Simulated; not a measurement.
**Geometry relaxation, with input and output: PbSO (part 1 of 2)**

- system: PbSO (slab, 3 atoms in the cell)
- method: DFT PBE+D3(BJ), scalar-relativistic, plane waves, PAW, no spin polarisation

It belongs to a series of runs on one base structure; here: sheet relaxed with its cell in the plane. Figures and captions count atoms from 1; the log counts them from 0 in places.

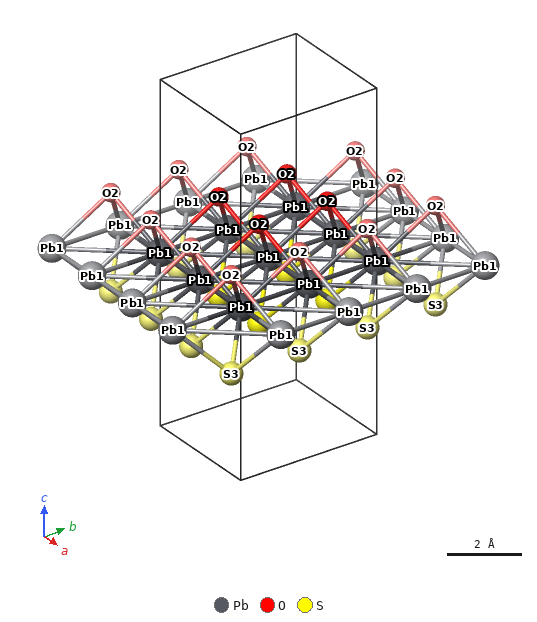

**Figure 1.** The structure as given in the input (ball-and-stick view of the 2 × 2 repeat of the cell, with the vacuum cut short, seen slightly off an axis; neighbours outside the cell are drawn fainter; atoms are numbered from 1 in the order of the input).

**Input file**
```yaml
crystal:
  lattice:
    - [2.98508576, 0.0, 0.0]
    - [-1.49254288, 2.5851601, 0.0]
    - [0.0, 0.0, 22.8024633735]
  atoms:
    - { symbol: Pb, position: [0.0, 0.0, 0.5] }
    - { symbol: O, position: [0.33333333, 0.66666667, 0.5614508908] }
    - { symbol: S, position: [0.33333333, 0.66666667, 0.4385491092] }
basis:
  ecutwfc: 420.0
  fft_grid_basis: typed
kpoints:
  mp_grid: { grid: [15, 15, 1] }
hamiltonian:
  xc: pbe
  dispersion: d3bj
  pseudopotentials: { kind: paw }
scf:
  occupations: { method: gaussian, width: 0.05 }
output:
  forces: true
  eigenvalues: true
  stress: true
efield:
  axis: 3
  dipole_correction: true
  ramp_width: 0.04
relax:
  adjacent_minimum: "off"
  f_tol: 0.02
  max_steps: 60
  cell: { fix: [c, alpha, beta], stress_tol: 0.05 }
```

Run as:
```bash
dft run input.yaml --threads 1 --pin off --max-ram 2211MiB --backend cpu --events-out ev --progress --plain --runs-dir out
```

**The program's output**
```
Engine: dft, aarch64-unknown-linux-gnu
Pseudopotentials: kind: paw
Pseudopotential: Pb, paw, valence charge 14, recommended cutoff 420 eV (normal), Pb.paw
Pseudopotential: O, paw, valence charge 6, recommended cutoff 420 eV (normal), O.paw
Pseudopotential: S, paw, valence charge 6, recommended cutoff 420 eV (normal), S.paw
Functional definition: PBE
  parameter kappa = 0.804
  parameter beta = 0.06672455060314922
  exchange = pbe_x(kappa = kappa, mu = beta*pi^2/3)
  correlation = pbe_c(beta = beta)
Crystal: 3 atoms, lattice volume = 175.965 Å³
Basis set: ecut = 420 eV, 3341 PW (Γ), exchange–correlation on 40×40×320 points (8 copies of the dense FFT grid, shifted against one another)
Bands: 17, of which v1, the nominal top of the filled ones, is band 13 counted from 1 (12 counted from 0)
Symmetry: 6 space group operations
Space group: P3m1 (ITA 156), of the structure as read, at distance tolerance 5.6e-5 Å
k-points: 27 of 225 (time reversal used)
Non-local potential: Pb, projectors of the file, l = 0: 2, l = 1: 2, l = 2: 2, l = 3: 2
Non-local potential: O, projectors of the file, l = 0: 2, l = 1: 2, l = 2: 1
Non-local potential: S, projectors of the file, l = 0: 2, l = 1: 2, l = 2: 2
PAW form: soft (Blöchl's): semilocal exchange-correlation on the pseudo side does not see the compensation charge
PAW one-centre angular grid: Pb, 590 points (default); XC on 64 Gauss nodes
PAW one-centre angular grid: O, 110 points (default); XC on 64 Gauss nodes
PAW one-centre angular grid: S, 110 points (default); XC on 64 Gauss nodes
Initial density: superposition of atomic densities (neutral atoms: chi_scale 0, normalization atom), corrected by the library's trained network
Initial wavefunctions: pseudopotential atomic-orbital guess
Functional: x = pbe(κ = 0.804, μ = 0.2195149727645171), c = pbe(β = 0.06672455060314922)
SCF iter   1: F=—  HF=-13369.191191 eV  |F-HF|=—  |Δ(HF+E_count)|=         —  Δρ=8.14e-3  dr2=2.81e-1  ethr=1.77e-3  p=-0.134 e·Å  D=-1.38e-1 V/Å  ΔV_dip=3.15 eV  dr2_dipole=3.11e-2  V_vac-E_F(+/−)=7.90/4.76 eV  ⟨swp⟩=14.2  Hψ=4847  notcnv=0
efield: sawtooth ramp at fractional position 0.9800 (placed from the atoms, in the widest stretch of the axis that holds none; the zero of the levels goes with the place), width 0.0400; the density the first Hamiltonian is built on has a dipole p = -0.134 e·Å; the dipole correction subtracts the counter field D = -1.38e-1 V/Å, which shifts the + side's vacuum level by +3.15 eV against the − side's; the planar-averaged density in the ramp window peaks in size at 3.5e-6 e/Å³
preconditioner: auto → none  [insulator: Δε(μ)=1.146 eV  Ē_g=15.868 eV  σ=0.050 eV  W_gap=1.00  n_scr=14 (ndim 8)  ℏωp=14.3 eV  f_vac=0.736  D(μ)=0.00/eV (n_scr^D=0)  ε∞_Penn≈1.8]
SCF iter   2: F=—  HF=-13369.584754 eV  |F-HF|=—  |Δ(HF+E_count)|=   3.94e-1  Δρ=2.18e-2  dr2=3.77e0  ethr=1.08e-3  p=-0.011 e·Å  D=-1.15e-2 V/Å  ΔV_dip=0.26 eV  dr2_dipole=7.15e-1  V_vac-E_F(+/−)=6.03/5.77 eV  ⟨swp⟩=5.7  Hψ=1462  notcnv=0  recentre
preconditioner: auto → LDOS  [insulator: Δε(μ)=0.121 eV  Ē_g=16.601 eV  σ=0.050 eV  W_gap=0.50  n_scr=14 (ndim 8)  ℏωp=14.3 eV  f_vac=0.734  D(μ)=0.21/eV (n_scr^D=2)  ε∞_Penn≈1.7  β→1.0]
SCF iter   3: F=—  HF=-13369.163444 eV  |F-HF|=—  |Δ(HF+E_count)|=   4.21e-1  Δρ=5.24e-3  dr2=9.96e-2  ethr=1.08e-3  p=-0.134 e·Å  D=-1.38e-1 V/Å  ΔV_dip=3.15 eV  dr2_dipole=1.00e-2  V_vac-E_F(+/−)=7.86/4.70 eV  ⟨swp⟩=5.4  Hψ=1365  notcnv=0
SCF iter   4: F=—  HF=-13369.149112 eV  |F-HF|=—  |Δ(HF+E_count)|=   1.43e-2  Δρ=1.19e-3  dr2=2.35e-3  ethr=3.83e-4  p=-0.138 e·Å  D=-1.42e-1 V/Å  ΔV_dip=3.24 eV  dr2_dipole=3.77e-7  V_vac-E_F(+/−)=7.84/4.60 eV  ⟨swp⟩=3.6  Hψ=939  notcnv=0
SCF iter   5: F=—  HF=-13369.148944 eV  |F-HF|=—  |Δ(HF+E_count)|=   1.68e-4  Δρ=4.00e-4  dr2=1.82e-4  ethr=9.02e-6  p=-0.143 e·Å  D=-1.47e-1 V/Å  ΔV_dip=3.35 eV  dr2_dipole=5.41e-7  V_vac-E_F(+/−)=7.90/4.55 eV  ⟨swp⟩=3.3  Hψ=1150  notcnv=0
SCF iter   6: F=—  HF=-13369.148974 eV  |F-HF|=—  |Δ(HF+E_count)|=   3.03e-5  Δρ=1.21e-4  dr2=2.34e-5  ethr=6.99e-7  p=-0.144 e·Å  D=-1.48e-1 V/Å  ΔV_dip=3.37 eV  dr2_dipole=1.06e-6  V_vac-E_F(+/−)=7.91/4.54 eV  ⟨swp⟩=3.2  Hψ=1046  notcnv=0
SCF iter   7: F=—  HF=-13369.149016 eV  |F-HF|=—  |Δ(HF+E_count)|=   4.20e-5  Δρ=3.85e-5  dr2=1.69e-6  ethr=9.01e-8  p=-0.144 e·Å  D=-1.48e-1 V/Å  ΔV_dip=3.38 eV  dr2_dipole=1.66e-7  V_vac-E_F(+/−)=7.91/4.53 eV  ⟨swp⟩=2.4  Hψ=693  notcnv=0
SCF iter   8: F=—  HF=-13369.149023 eV  |F-HF|=—  |Δ(HF+E_count)|=   7.28e-6  Δρ=1.17e-5  dr2=1.77e-7  ethr=6.51e-9  p=-0.145 e·Å  D=-1.49e-1 V/Å  ΔV_dip=3.39 eV  dr2_dipole=1.53e-10  V_vac-E_F(+/−)=7.92/4.53 eV  ⟨swp⟩=2.9  Hψ=977  notcnv=0
iter 9 did not close the SCF: its close was put off until two iterations running show no level that it waits for move by more than its bar (scf_convergence_deferred on its scf_iter line)
SCF iter   9: F=-13369.149024 eV  HF=-13369.149024 eV  |F-HF|=9.16e-9  |Δ(HF+E_count)|=   5.99e-7  Δρ=2.28e-6  dr2=9.61e-9  ethr=3.85e-10  p=-0.145 e·Å  D=-1.49e-1 V/Å  ΔV_dip=3.39 eV  dr2_dipole=4.37e-10  V_vac-E_F(+/−)=7.92/4.53 eV  ⟨swp⟩=12.5  Hψ=3252  notcnv=0
iter 10 did not close the SCF: its close was put off until two iterations running show no level that it waits for move by more than its bar (scf_convergence_deferred on its scf_iter line)
SCF iter  10: F=-13369.149024 eV  HF=-13369.149024 eV  |F-HF|=6.53e-10  |Δ(HF+E_count)|=   1.30e-8  Δρ=5.59e-7  dr2=3.13e-10  ethr=3.70e-11  p=-0.145 e·Å  D=-1.49e-1 V/Å  ΔV_dip=3.39 eV  dr2_dipole=5.57e-13  V_vac-E_F(+/−)=7.92/4.53 eV  ⟨swp⟩=4.0  Hψ=1969  notcnv=0
SCF iter  11: F=-13369.149024 eV  HF=-13369.149024 eV  |F-HF|=4.18e-11  |Δ(HF+E_count)|=  7.08e-10  Δρ=1.29e-7  dr2=2.02e-11  ethr=1.20e-12  p=-0.145 e·Å  D=-1.49e-1 V/Å  ΔV_dip=3.39 eV  dr2_dipole=3.04e-13  V_vac-E_F(+/−)=7.92/4.53 eV  ⟨swp⟩=1.5  Hψ=1487  notcnv=0
SCF 1 converged in 11 iterations: F = -13369.149024 eV  dr2 = 2.02e-11
  greatest PAW one-centre occupation: 0.985 electrons in one spin orbital (limit 2), on the Pb atom at site 0 (counted from 0), in its partial waves of l = 2
relax step   1: F+E_penalty+E_count = -13369.14902382 eV  Δ(F+E_penalty+E_count) = +0.000e0 eV  max|allowed force component| = 1.203e1 eV/Å  Δτ_max = 0.0000 Å  P = +19.390 GPa  Ω = 175.965 Å³  fix = [c, alpha, beta]  reactions: c +13.783 GPa  (11 SCF iters, dr2 threshold 1.00e-7 eV, accepted)
Crystal: 3 atoms, lattice volume = 193.536 Å³
Basis set: ecut = 420 eV, 3761 PW (Γ), exchange–correlation on 40×40×320 points (8 copies of the dense FFT grid, shifted against one another)
Initial density: handed on by an earlier stage of this run
Initial wavefunctions: those handed on with the density
SCF iter   1: F=—  HF=-13373.027501 eV  |F-HF|=—  |Δ(HF+E_count)|=         —  Δρ=1.67e-2  dr2=2.23e0  ethr=3.10e-3  p=-0.159 e·Å  D=-1.49e-1 V/Å  ΔV_dip=3.39 eV  dr2_dipole=4.33e-1  V_vac-E_F(+/−)=7.58/4.19 eV  ⟨swp⟩=10.3  Hψ=3845  notcnv=0
efield: sawtooth ramp at fractional position 0.9800 (handed on by an earlier solve), width 0.0400; the density the first Hamiltonian is built on has a dipole p = -0.159 e·Å; the dipole correction subtracts the counter field D = -1.49e-1 V/Å, which shifts the + side's vacuum level by +3.39 eV against the − side's; the planar-averaged density in the ramp window peaks in size at 2.3e-6 e/Å³
preconditioner: auto → LDOS  [insulator: Δε(μ)=0.085 eV  Ē_g=15.192 eV  σ=0.050 eV  W_gap=0.53  n_scr=14 (ndim 8)  ℏωp=13.6 eV  f_vac=0.724  D(μ)=0.33/eV (n_scr^D=4)  ε∞_Penn≈1.8  β→1.0]
SCF iter   2: F=—  HF=-13373.969043 eV  |F-HF|=—  |Δ(HF+E_count)|=   9.42e-1  Δρ=3.67e-2  dr2=1.25e1  ethr=3.10e-3  p=0.126 e·Å  D=1.18e-1 V/Å  ΔV_dip=-2.68 eV  dr2_dipole=2.39e0  V_vac-E_F(+/−)=4.44/7.12 eV  ⟨swp⟩=5.7  Hψ=1563  notcnv=0  recentre
SCF iter   3: F=—  HF=-13372.796162 eV  |F-HF|=—  |Δ(HF+E_count)|=    1.17e0  Δρ=5.58e-3  dr2=1.74e-1  ethr=3.10e-3  p=-0.095 e·Å  D=-8.89e-2 V/Å  ΔV_dip=2.03 eV  dr2_dipole=3.08e-2  V_vac-E_F(+/−)=6.84/4.82 eV  ⟨swp⟩=5.3  Hψ=1331  notcnv=0  defer=2
SCF iter   4: F=—  HF=-13372.775491 eV  |F-HF|=—  |Δ(HF+E_count)|=   2.07e-2  Δρ=2.08e-3  dr2=1.10e-2  ethr=6.70e-4  p=-0.074 e·Å  D=-6.96e-2 V/Å  ΔV_dip=1.59 eV  dr2_dipole=5.65e-4  V_vac-E_F(+/−)=6.56/4.97 eV  ⟨swp⟩=3.4  Hψ=915  notcnv=0
SCF iter   5: F=—  HF=-13372.772623 eV  |F-HF|=—  |Δ(HF+E_count)|=   2.87e-3  Δρ=6.33e-4  dr2=6.29e-4  ethr=4.24e-5  p=-0.071 e·Å  D=-6.62e-2 V/Å  ΔV_dip=1.51 eV  dr2_dipole=1.11e-5  V_vac-E_F(+/−)=6.54/5.03 eV  ⟨swp⟩=2.8  Hψ=916  notcnv=0
SCF iter   6: F=—  HF=-13372.772732 eV  |F-HF|=—  |Δ(HF+E_count)|=   1.09e-4  Δρ=1.68e-4  dr2=7.25e-5  ethr=2.42e-6  p=-0.069 e·Å  D=-6.44e-2 V/Å  ΔV_dip=1.47 eV  dr2_dipole=1.17e-6  V_vac-E_F(+/−)=6.52/5.05 eV  ⟨swp⟩=2.5  Hψ=822  notcnv=0
SCF iter   7: F=—  HF=-13372.772740 eV  |F-HF|=—  |Δ(HF+E_count)|=   8.11e-6  Δρ=4.01e-5  dr2=2.48e-6  ethr=2.79e-7  p=-0.069 e·Å  D=-6.42e-2 V/Å  ΔV_dip=1.46 eV  dr2_dipole=2.02e-8  V_vac-E_F(+/−)=6.52/5.05 eV  ⟨swp⟩=2.8  Hψ=876  notcnv=0
SCF iter   8: F=—  HF=-13372.772743 eV  |F-HF|=—  |Δ(HF+E_count)|=   3.74e-6  Δρ=1.25e-5  dr2=4.35e-7  ethr=1.15e-9  p=-0.069 e·Å  D=-6.41e-2 V/Å  ΔV_dip=1.46 eV  dr2_dipole=8.58e-9  V_vac-E_F(+/−)=6.52/5.06 eV  ⟨swp⟩=12.2  Hψ=3178  notcnv=0
iter 9 did not close the SCF: its close was put off until two iterations running show no level that it waits for move by more than its bar (scf_convergence_deferred on its scf_iter line)
SCF iter   9: F=-13372.772743 eV  HF=-13372.772743 eV  |F-HF|=4.01e-8  |Δ(HF+E_count)|=   3.41e-8  Δρ=3.29e-6  dr2=2.65e-8  ethr=1.15e-9  p=-0.069 e·Å  D=-6.41e-2 V/Å  ΔV_dip=1.46 eV  dr2_dipole=7.51e-10  V_vac-E_F(+/−)=6.52/5.06 eV  ⟨swp⟩=7.6  Hψ=2295  notcnv=0
SCF iter  10: F=-13372.772744 eV  HF=-13372.772744 eV  |F-HF|=6.91e-11  |Δ(HF+E_count)|=   5.05e-8  Δρ=9.48e-7  dr2=2.41e-9  ethr=1.02e-10  p=-0.069 e·Å  D=-6.41e-2 V/Å  ΔV_dip=1.46 eV  dr2_dipole=1.20e-10  V_vac-E_F(+/−)=6.52/5.06 eV  ⟨swp⟩=4.0  Hψ=2037  notcnv=0
SCF 2 converged in 10 iterations: F = -13372.772744 eV  dr2 = 2.41e-9
[... from here on the iterations of each SCF are left out, up to the last one ...]
relax step   2: F+E_penalty+E_count = -13372.77274350 eV  Δ(F+E_penalty+E_count) = -3.624e0 eV  max|allowed force component| = 1.823e0 eV/Å  Δτ_max = 0.1797 Å  P = +6.922 GPa  Ω = 193.536 Å³  energy of the carried Pulay correction = -7.704e-3 eV  fix = [c, alpha, beta]  reactions: c +2.829 GPa  (10 SCF iters, dr2 threshold 3.00e-7 eV, accepted)
Crystal: 3 atoms, lattice volume = 212.358 Å³
Basis set: ecut = 420 eV, 4229 PW (Γ), exchange–correlation on 40×40×320 points (8 copies of the dense FFT grid, shifted against one another)
efield: sawtooth ramp at fractional position 0.9800 (handed on by an earlier solve), width 0.0400; the density the first Hamiltonian is built on has a dipole p = -0.075 e·Å; the dipole correction subtracts the counter field D = -6.41e-2 V/Å, which shifts the + side's vacuum level by +1.46 eV against the − side's; the planar-averaged density in the ramp window peaks in size at 2.1e-6 e/Å³
preconditioner: auto → LDOS  [insulator: Δε(μ)=0.086 eV  Ē_g=15.028 eV  σ=0.050 eV  W_gap=0.73  n_scr=12 (ndim 8)  ℏωp=13.0 eV  f_vac=0.729  D(μ)=0.61/eV (n_scr^D=4)  ε∞_Penn≈1.7  β→1.0]
the search or the solves at the SCF's close seem to have found levels that the self-consistency loop had missed (the run counts 2). By its estimate they hold under 1e-12 electrons; where the run keeps them, the occupations were computed again with them
SCF 3 converged in 9 iterations: F = -13373.485366 eV  dr2 = 9.13e-10
relax step   3: F+E_penalty+E_count = -13373.48536590 eV  Δ(F+E_penalty+E_count) = -7.126e-1 eV  max|allowed force component| = 1.268e0 eV/Å  Δτ_max = 0.0356 Å  P = +3.290 GPa  Ω = 212.358 Å³  energy of the carried Pulay correction = -1.519e-2 eV  fix = [c, alpha, beta]  reactions: c +1.610 GPa  (9 SCF iters, dr2 threshold 3.00e-7 eV, accepted)
Crystal: 3 atoms, lattice volume = 229.077 Å³
Basis set: ecut = 420 eV, 4493 PW (Γ), exchange–correlation on 40×40×320 points (8 copies of the dense FFT grid, shifted against one another)
efield: sawtooth ramp at fractional position 0.9800 (handed on by an earlier solve), width 0.0400; the density the first Hamiltonian is built on has a dipole p = -0.066 e·Å; the dipole correction subtracts the counter field D = -5.18e-2 V/Å, which shifts the + side's vacuum level by +1.18 eV against the − side's; the planar-averaged density in the ramp window peaks in size at 2.1e-6 e/Å³
preconditioner: auto → LDOS  [insulator: Δε(μ)=0.098 eV  Ē_g=14.651 eV  σ=0.050 eV  W_gap=0.80  n_scr=12 (ndim 8)  ℏωp=12.5 eV  f_vac=0.729  D(μ)=0.70/eV (n_scr^D=4)  ε∞_Penn≈1.7  β→1.0]
SCF 4 converged in 7 iterations: F = -13373.750505 eV  dr2 = 7.71e-8
relax step   4: F+E_penalty+E_count = -13373.75050483 eV  Δ(F+E_penalty+E_count) = -2.651e-1 eV  max|allowed force component| = 5.775e-1 eV/Å  Δτ_max = 0.0222 Å  P = +0.689 GPa  Ω = 229.077 Å³  energy of the carried Pulay correction = -2.126e-2 eV  fix = [c, alpha, beta]  reactions: c +0.486 GPa  (7 SCF iters, dr2 threshold 3.00e-7 eV, accepted)
Crystal: 3 atoms, lattice volume = 232.912 Å³
Basis set: ecut = 420 eV, 4541 PW (Γ), exchange–correlation on 40×40×320 points (8 copies of the dense FFT grid, shifted against one another)
efield: sawtooth ramp at fractional position 0.9800 (handed on by an earlier solve), width 0.0400; the density the first Hamiltonian is built on has a dipole p = -0.052 e·Å; the dipole correction subtracts the counter field D = -4.02e-2 V/Å, which shifts the + side's vacuum level by +0.92 eV against the − side's; the planar-averaged density in the ramp window peaks in size at 2.1e-6 e/Å³
preconditioner: auto → LDOS  [metal: Δε(μ)=0.051 eV  Ē_g=14.555 eV  σ=0.050 eV  W_gap=0.49  n_scr=12 (ndim 8)  ℏωp=12.4 eV  f_vac=0.727  D(μ)=1.36/eV (n_scr^D=6)  β→1.0]
SCF 5 converged in 6 iterations: F = -13373.773338 eV  dr2 = 2.83e-7
relax step   5: F+E_penalty+E_count = -13373.77333761 eV  Δ(F+E_penalty+E_count) = -2.283e-2 eV  max|allowed force component| = 2.974e-1 eV/Å  Δτ_max = 0.0211 Å  P = +0.019 GPa  Ω = 232.912 Å³  energy of the carried Pulay correction = -2.258e-2 eV  fix = [c, alpha, beta]  reactions: c -0.089 GPa  (6 SCF iters, dr2 threshold 3.00e-7 eV, accepted)
Crystal: 3 atoms, lattice volume = 233.084 Å³
efield: sawtooth ramp at fractional position 0.9800 (handed on by an earlier solve), width 0.0400; the density the first Hamiltonian is built on has a dipole p = -0.047 e·Å; the dipole correction subtracts the counter field D = -3.63e-2 V/Å, which shifts the + side's vacuum level by +0.83 eV against the − side's; the planar-averaged density in the ramp window peaks in size at 1.9e-6 e/Å³
preconditioner: auto → LDOS  [metal: Δε(μ)=0.024 eV  Ē_g=14.569 eV  σ=0.050 eV  W_gap=0.26  n_scr=12 (ndim 8)  ℏωp=12.4 eV  f_vac=0.725  D(μ)=2.15/eV (n_scr^D=8)  β→1.0]
SCF 6 converged in 6 iterations: F = -13373.778075 eV  dr2 = 1.05e-7
relax step   6: F+E_penalty+E_count = -13373.77807519 eV  Δ(F+E_penalty+E_count) = -4.738e-3 eV  max|allowed force component| = 1.338e-1 eV/Å  Δτ_max = 0.0300 Å  P = -0.000 GPa  Ω = 233.084 Å³  energy of the carried Pulay correction = -2.264e-2 eV  fix = [c, alpha, beta]  reactions: c -0.120 GPa  (6 SCF iters, dr2 threshold 3.00e-7 eV, accepted)
Crystal: 3 atoms, lattice volume = 233.172 Å³
efield: sawtooth ramp at fractional position 0.9800 (handed on by an earlier solve), width 0.0400; the density the first Hamiltonian is built on has a dipole p = -0.034 e·Å; the dipole correction subtracts the counter field D = -2.63e-2 V/Å, which shifts the + side's vacuum level by +0.60 eV against the − side's; the planar-averaged density in the ramp window peaks in size at 2.0e-6 e/Å³
preconditioner: auto → LDOS  [metal: Δε(μ)=0.025 eV  Ē_g=14.543 eV  σ=0.050 eV  W_gap=0.27  n_scr=12 (ndim 8)  ℏωp=12.4 eV  f_vac=0.725  D(μ)=2.29/eV (n_scr^D=8)  β→1.0]
the search or the solves at the SCF's close seem to have found levels that the self-consistency loop had missed (the run counts 1). By its estimate they hold under 1e-12 electrons; where the run keeps them, the occupations were computed again with them
SCF 7 converged in 5 iterations: F = -13373.779002 eV  dr2 = 6.03e-8
relax step   7: F+E_penalty+E_count = -13373.77900231 eV  Δ(F+E_penalty+E_count) = -9.271e-4 eV  max|allowed force component| = 8.688e-3 eV/Å  Δτ_max = 0.0101 Å  P = -0.103 GPa  Ω = 233.172 Å³  energy of the carried Pulay correction = -2.267e-2 eV  fix = [c, alpha, beta]  reactions: c -0.298 GPa  (5 SCF iters, dr2 threshold 3.00e-7 eV, accepted)
Basis set: ecut = 420 eV, 4541 PW (Γ), exchange–correlation on 48×48×320 points (8 copies of the dense FFT grid, shifted against one another)
Initial wavefunctions: pseudopotential atomic-orbital guess (no wavefunctions were taken with the density)
efield: sawtooth ramp at fractional position 0.9800 (handed on by an earlier solve), width 0.0400; the density the first Hamiltonian is built on has a dipole p = -0.038 e·Å; the dipole correction subtracts the counter field D = -2.91e-2 V/Å, which shifts the + side's vacuum level by +0.66 eV against the − side's; the planar-averaged density in the ramp window peaks in size at 2.0e-6 e/Å³
preconditioner: auto → LDOS  [metal: Δε(μ)=0.025 eV  Ē_g=14.538 eV  σ=0.050 eV  W_gap=0.27  n_scr=12 (ndim 8)  ℏωp=12.4 eV  f_vac=0.725  D(μ)=2.27/eV (n_scr^D=8)  β→1.0]
SCF 8 converged in 10 iterations: F = -13373.912994 eV  dr2 = 8.94e-13
```

Timing: the run behind this (3 atoms in its input) took 2.8 min on one thread of Arm Neoverse V1, with a peak memory of 0.46 GiB. The host was shared, so the time is rough. The program was a development build.
